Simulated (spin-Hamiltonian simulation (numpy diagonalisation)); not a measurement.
# Two EPR spectra of a boron centre

Both are simulated powder spectra of a spin-1/2 centre with a boron nucleus at 9.8 GHz, from spin Hamiltonians that differ in one respect. g along z went from 2.0039 to 1.9939.

For spectrum 1: spin S = 1/2; g = 2.0065, 2.0136 and 2.0039 along x, y and z; A⊥(¹¹B) = 109 MHz and A∥(¹¹B) = 144 MHz.

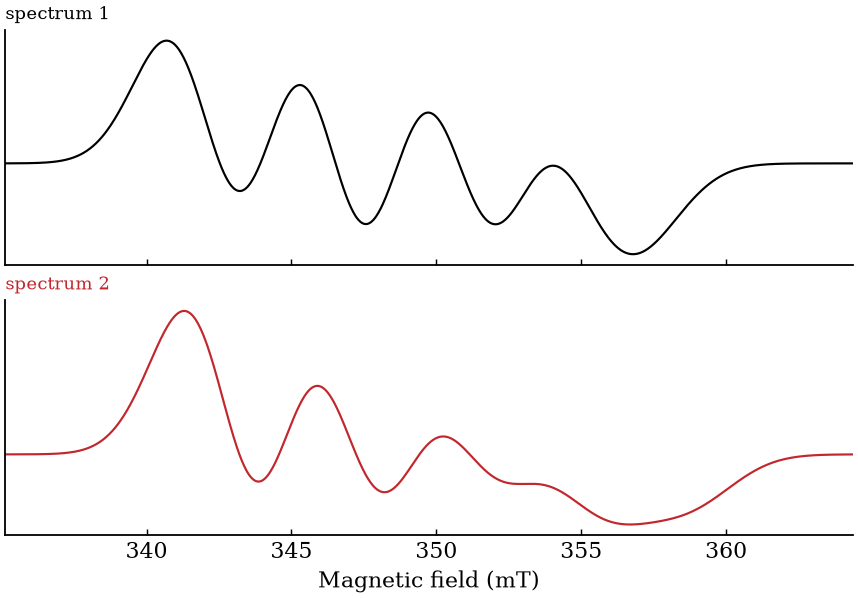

For crystallites with that axis along the field, this moves the resonance from 349.4 to 351.2 mT (hyperfine splitting left out). Signals of the other axes stay where they were.
